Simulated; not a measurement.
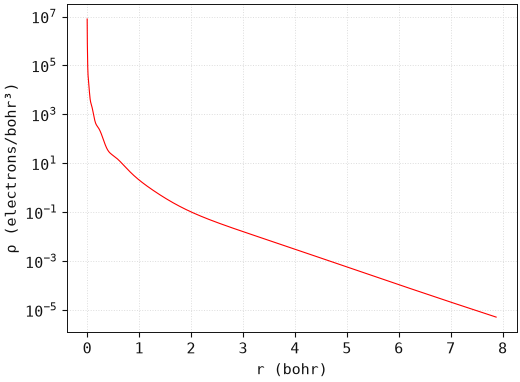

System: the neutral bohrium atom, configuration [Rn] 5f14 6d5 7s2 (both spins equally filled). All numbers are computed, not measured: scalar-relativistic Kohn-Sham, SCAN, spin-polarised, spherical densities, finite nucleus (the in-house radial solver).

The plot shows the electron density ρ(r) on a logarithmic scale.

> What does the plot show?

The density falls from 7.9×10⁶ electrons/bohr³ at the inner end (r = 0.00047 bohr) to 0.001 at r = 4.67 bohr, a common measure of the size of an atom or ion. The steps in the slope mark the shells; the radial density has its minima at 0.013, 0.059, 0.17 and 0.45 bohr.

Timing: the run behind this took 0.36 s of wall time on one thread (processor not recorded).
